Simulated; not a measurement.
# Calculations on HC$_{18}$Cl

**1. Relaxation**

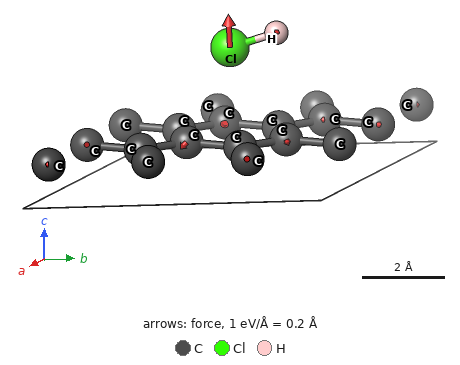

Starting geometry of a slab of composition HC₁₈Cl with the computed forces as red arrows. A ball-and-stick model of the cell of the calculation, outlined in the plane, without the vacuum (origin shifted), seen slightly off an axis.

It is HCl on graphene monolayer, set down by a guess. The run was meant to prepare an end point of a later path (dissociation) calculation, from a guessed geometry; whether the relaxed structure still is that end point isn't judged here.

Computed with DFT PBE-D3(BJ), scalar-relativistic, plane waves, PAW.

Input
```yaml
crystal:
  lattice:
    - [7.398, 0.0, 0.0]
    - [-3.699, 6.406856, 0.0]
    - [0.0, 0.0, 11.0]
  atoms:
    - { symbol: C, position: [0.0, 0.0, 0.0909091] }
    - { symbol: C, position: [0.2222222, 0.1111111, 0.0909091] }
    - { symbol: C, position: [0.0, 0.3333333, 0.0909091] }
    - { symbol: C, position: [0.2222222, 0.4444444, 0.0909091] }
    - { symbol: C, position: [0.0, 0.6666667, 0.0909091] }
    - { symbol: C, position: [0.2222222, 0.7777778, 0.0909091] }
    - { symbol: C, position: [0.3333333, 0.0, 0.0909091] }
    - { symbol: C, position: [0.5555556, 0.1111111, 0.0909091] }
    - { symbol: C, position: [0.3333333, 0.3333333, 0.0909091] }
    - { symbol: C, position: [0.5555556, 0.4444444, 0.0909091] }
    - { symbol: C, position: [0.3333333, 0.6666667, 0.0909091] }
    - { symbol: C, position: [0.5555556, 0.7777778, 0.0909091] }
    - { symbol: C, position: [0.6666667, 0.0, 0.0909091] }
    - { symbol: C, position: [0.8888889, 0.1111111, 0.0909091] }
    - { symbol: C, position: [0.6666667, 0.3333333, 0.0909091] }
    - { symbol: C, position: [0.8888889, 0.4444444, 0.0909091] }
    - { symbol: C, position: [0.6666667, 0.6666667, 0.0909091] }
    - { symbol: C, position: [0.8888889, 0.7777778, 0.0909091] }
    - { symbol: Cl, position: [0.4534549, 0.2168072, 0.2918182] }
    - { symbol: H, position: [0.5343885, 0.4035549, 0.3327273] }
basis:
  ecutwfc: 420.0
kpoints:
  mp_grid: { grid: [2, 2, 1] }
hamiltonian:
  xc: pbe
  dispersion: d3bj
scf:
  occupations: { method: fermi_dirac, width: 0.02 }
  lower_state_search: "off"
relax:
  f_tol: 0.03
  max_steps: 60
  adjacent_minimum: "off"
output:
  write_density: true
  write_potential: true
  elf: true
  volumetric_format: npy
```

Launched with:
```bash
dft run input.yaml --threads 1 --pin off --max-ram 3072MiB --backend cpu --events-out ev --progress --plain --runs-dir out
```

### What follows when this structure is relaxed?

It isn't relaxed: the largest force vector, on Cl19, is 4.25 eV/Å. The final displacements follow the starting forces only in part (cosine between the two patterns 0.60). After 23 accepted moves (27 points after the start) the energy has fallen by 1.607 eV per cell of the calculation. Largest force component: 4.2 eV/Å at the start, 0.029 eV/Å at the end. The line search rejected the trial steps at points 7, 11, 17, 20 of the run, counted from 0. The atom that moves furthest relative to the structure's centre is Cl19 (1.54 Å at 33° to the normal (+c side)). By element the largest moves are Cl 1.54 Å, H 0.61 Å, C 0.08 Å. The cell doesn't change. Some distances before and after: C10–C15 1.424 → 1.410 Å, Cl19–H20 1.282 → 1.296 Å, C10–C17 1.424 → 1.433 Å. Cost: 2.6 min on 1 thread of Arm Neoverse V2 (shared host), peak memory 0.65 GiB.

Limits of the set-up: the periodic images lie only 7.4 Å apart, so the values are limited by the cell's size.

**2. Relaxation**

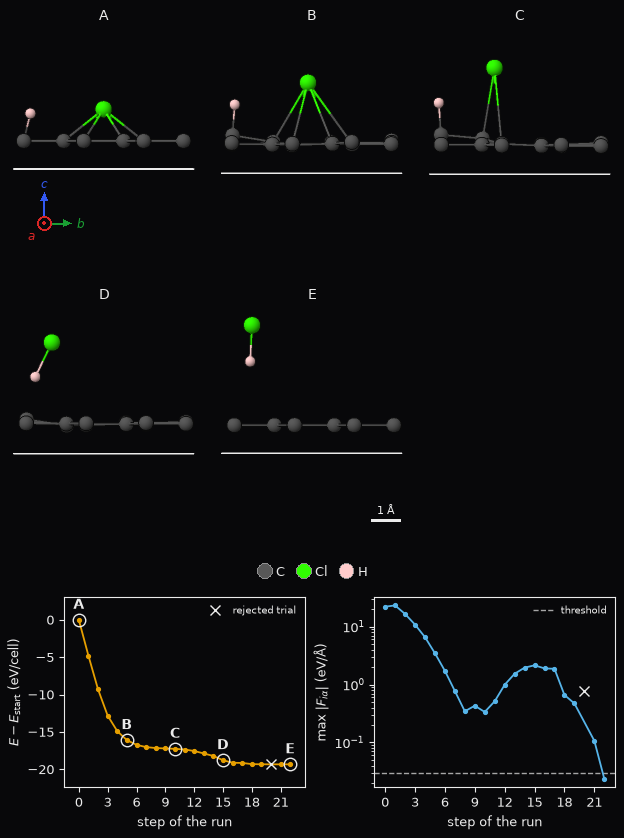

Frames of a relaxation of a slab of composition HC₁₈Cl, marked on the history of the run. Style: ball-and-stick. Shown: the cell of the calculation, outlined in the plane, without the vacuum (origin shifted), along the a axis.

It is HCl on graphene monolayer, set down by a guess. The run was meant to prepare an end point of a later path (dissociation) calculation, from a guessed geometry; whether the relaxed structure still is that end point isn't judged here.

Method: DFT PBE-D3(BJ), scalar-relativistic, plane waves, PAW. (plane-wave cutoff 420 eV; k-point mesh 2 × 2 × 1; occupations fermi dirac; smearing width 0.02 eV; no spin polarisation; atoms relaxed in a fixed cell; force threshold 0.03 eV/Å; at most 60 steps)

Question: Describe the path.

Answer: The energy falls by 19.336 eV per cell of the calculation in 21 accepted moves (22 points after the start). The largest force component goes from 22 to 0.024 eV/Å. The line search rejected the trial step at point 20 of the run, counted from 0. The Cl atom moves most relative to the structure's centre: 3.09 Å at 43° to the normal (+c side). By element the largest moves are Cl 3.09 Å, H 1.24 Å, C 0.22 Å. The cell doesn't change. Among the contacts that change: C–Cl 1.818 → 5.101 Å, C–Cl 1.818 → 4.785 Å, C–Cl 1.818 → 4.070 Å, C–Cl 1.818 → 3.655 Å. New near contacts form: Cl–H (2.65 → 1.30 Å). Near contacts open: C–Cl (1.82 → 3.65 Å), C–Cl (1.82 → 4.06 Å), C–Cl (1.82 → 4.07 Å), C–Cl (1.82 → 4.78 Å). From step 0 to 5: the Cl atom moves most (0.95 Å), energy −16.096 eV per cell of the calculation. From step 5 to 10: the Cl atom moves most (0.93 Å), energy −1.165 eV per cell of the calculation. From step 10 to 15: the Cl atom moves most (0.96 Å), energy −1.526 eV per cell of the calculation. From step 15 to 22: the Cl atom moves most (0.68 Å), energy −0.550 eV per cell of the calculation.

```
step  E − E(0), meV/atom  largest force component, eV/Å      note
   0                0.00                        22.0860          
   1             -240.13                        23.2362          
   2             -465.37                        16.5611          
   3             -640.98                        10.8585          
   4             -744.56                         6.5868          
   5             -804.78                         3.4745          
   6             -836.21                         1.7248          
   7             -851.43                         0.7745          
   8             -857.50                         0.3454          
   9             -860.63                         0.4308          
  10             -863.01                         0.3364          
  11             -867.58                         0.5147          
  12             -877.34                         0.9905          
  13             -893.92                         1.5364          
  14             -910.88                         1.9574          
  15             -939.30                         2.1486          
  16             -956.04                         1.8996          
  17             -957.49                         1.8717          
  18             -965.14                         0.6617          
  19             -966.47                         0.4715          
  20             -965.55                         0.7878  rejected
  21             -966.77                         0.1071          
  22             -966.81                         0.0236
```

Limits of the set-up: the periodic images lie only 7.4 Å apart, so the values are limited by the cell's size.

**3. Path**

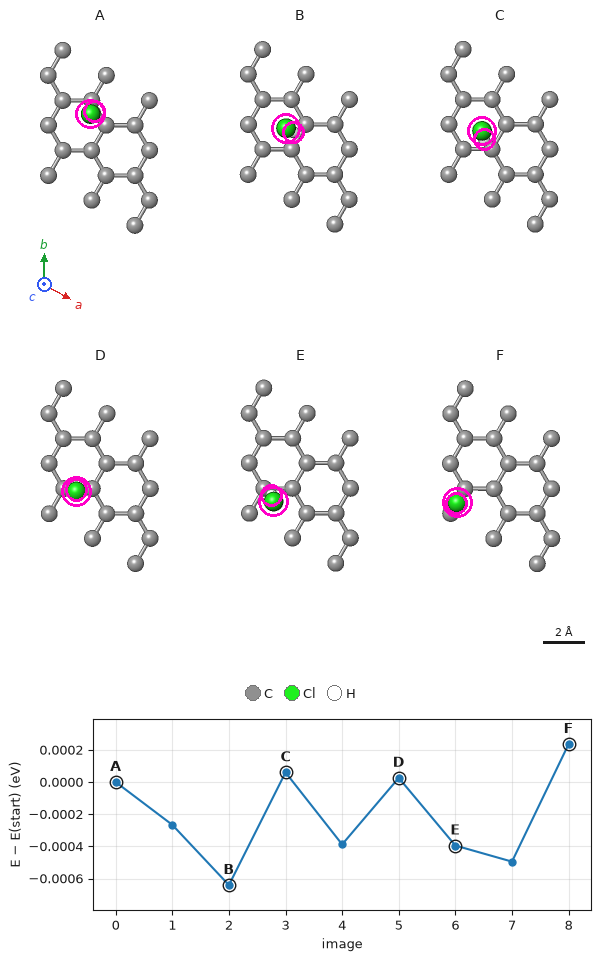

A search for the minimum-energy path of HCl on graphene monolayer (20 atoms in the cell) by the nudged elastic band. Images are numbered from 0 (start) to 8 (end). Frames A to F are images 0, 2, 3, 5, 6, 8. Style: ball-and-stick. Shown: the simulation cell, with the vacuum cut short (origin moved), along the c axis. The atoms that move most are ringed. Bonds to atoms that aren't drawn are left out.

Level of theory: DFT PBE-D3(BJ), scalar-relativistic, plane waves, PAW. Set-up: plane-wave cutoff 420 eV; k-point mesh 2 × 2 × 1; Fermi-Dirac smearing 0.02 eV; 7 movable images; climbing image; force threshold 0.05 eV/Å; iteration limit 35; starting path by image-dependent pair potential.

> Read off the barrier and say what moves.

The H atom travels furthest, 3.19 Å from end to end, on a path that bends up to 0.54 Å away from the straight line. It doesn't move alone: Cl (2.91 Å) moves with it. No barrier shows: the energy is highest at the end, and the end lies 0.000 eV above the start. The band converged in 34 iterations.

Limits of the set-up: the periodic images lie only 7.4 Å apart, so the values are limited by the cell's size.

The run took 27 min on 1 thread of Arm Neoverse V2 (shared host), peak memory 1 GiB.
